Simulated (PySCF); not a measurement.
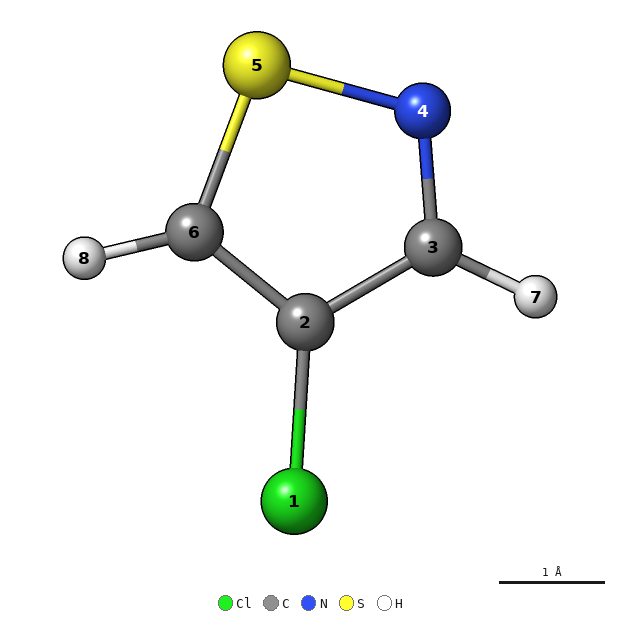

The atoms are numbered. Computed geometry: PBE0-D3(BJ)/def2-SVP optimisation. No frequency run is at hand to confirm it as a minimum.

Which atoms are bonded, and how long are the bonds?

| bond | length (Å) | order |
| --- | --- | --- |
| Cl1–C2 | 1.716 | single |
| C2–C3 | 1.426 | aromatic |
| C2–C6 | 1.373 | aromatic |
| C3–N4 | 1.309 | aromatic |
| C3–H7 | 1.094 | single |
| N4–S5 | 1.655 | aromatic |
| S5–C6 | 1.707 | aromatic |
| C6–H8 | 1.089 | single |

Time and hardware: the PBE0-D3(BJ)/def2-SVP geometry optimisation behind this (8 atoms in its input) took 25 s of wall time on one thread of Arm Neoverse V1, with a peak memory of 0.42 GiB. The host was shared with other jobs.
